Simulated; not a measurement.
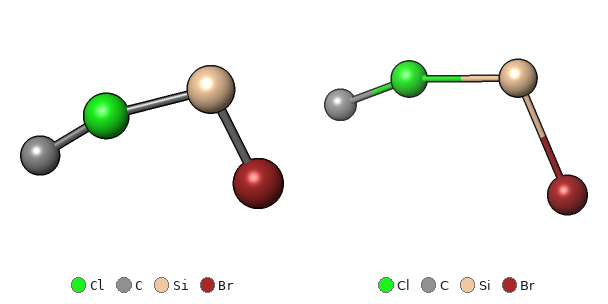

The same structure drawn twice, from different directions.

> Which formula does it have?

CBrClSi, 4 atoms: 1 carbon, 1 bromine, 1 chlorine and 1 silicon.

> Which point group does it belong to?

Cs.

> Count the bonded pairs by element.

1 C–Cl, 1 Cl–Si, 1 Br–Si. Sticks follow a distance rule.

> How many sets of symmetry-equivalent atoms are there?

4: 1 Cl, 1 C, 1 Si, 1 Br.

More results for the same structure follow; atom numbers are the same in all pictures, views and colours differ. Computed geometry: PBE0-D4/def2-TZVP optimisation. No frequency run is at hand to confirm it as a minimum.

Geometry

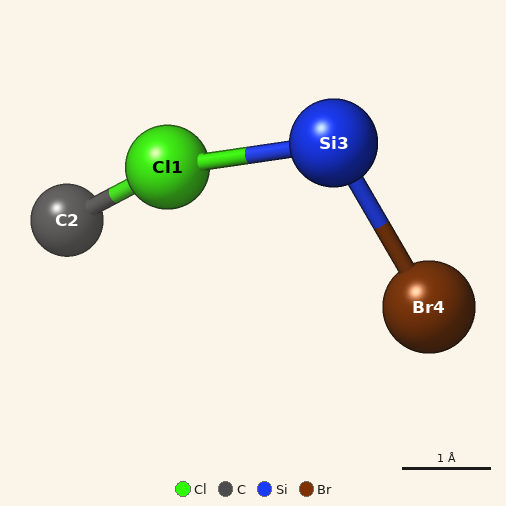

The atoms are numbered. No frequency run is at hand to confirm it as a minimum.

What are the angles C2–Cl1–Si3, Cl1–Si3–Br4?

```json
{"angle": "C2–Cl1–Si3", "degrees": "163.2"}
{"angle": "Cl1–Si3–Br4", "degrees": "99.4"}
```

Dipole moment

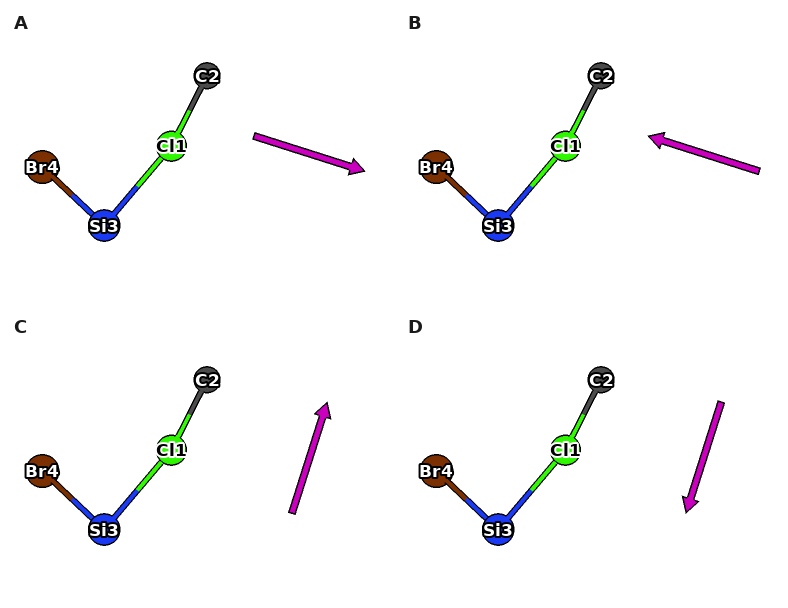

The same molecule four times, each with an arrow. No frequency run is at hand to confirm it as a minimum. Method: RKS PBE0-D4/def2-TZVP.

> Which arrow points along the dipole moment, from the negative to the positive end?

D. The dipole moment is 2.25 D; it points from the side of C2 to the side of Si3 (the outermost atoms at the two ends).

Charges

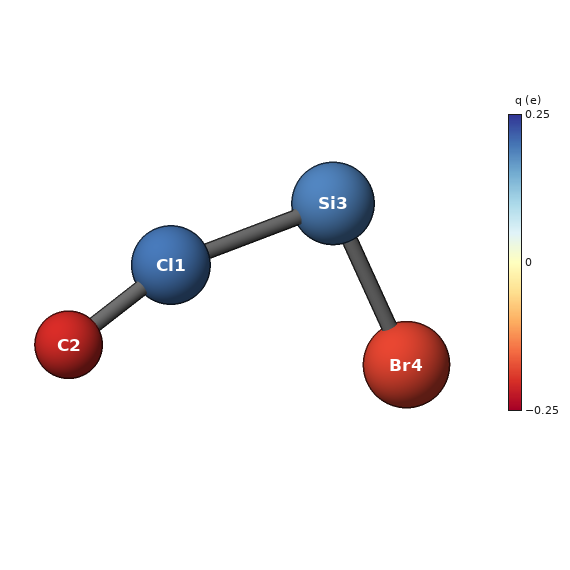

Atoms are coloured by their Mulliken charges. No frequency run is at hand to confirm it as a minimum. Method: RKS PBE0-D4/def2-TZVP.

Give the Mulliken charges atom by atom.

```tsv
atom	value (e)
Cl1	0.20
C2	−0.20
Si3	0.19
Br4	−0.18
```

Electronic properties

No frequency run is at hand to confirm it as a minimum. Properties computed with RKS PBE0-D4/def2-TZVPP.

> What is the HOMO energy (Kohn–Sham orbital)?

−5.46 eV.

> What is the LUMO energy (Kohn–Sham orbital)?

−3.57 eV.

Mulliken values depend strongly on the basis set and can even reverse the polarity of a bond.

Wall-clock times with 4 atoms in the input: PBE0-D4/def2-TZVPP, 5.5 s; PBE0-D4/def2-TZVP, 50 s. They ran on 2 threads of Intel Xeon Platinum 8259CL. Launch command: `dft run in.yaml --threads 2 --pin off --events-out ev --progress --plain --max-ram 4352MiB`. Each time covers all that its run computed. The hosts were shared with other jobs. The program was a development build.
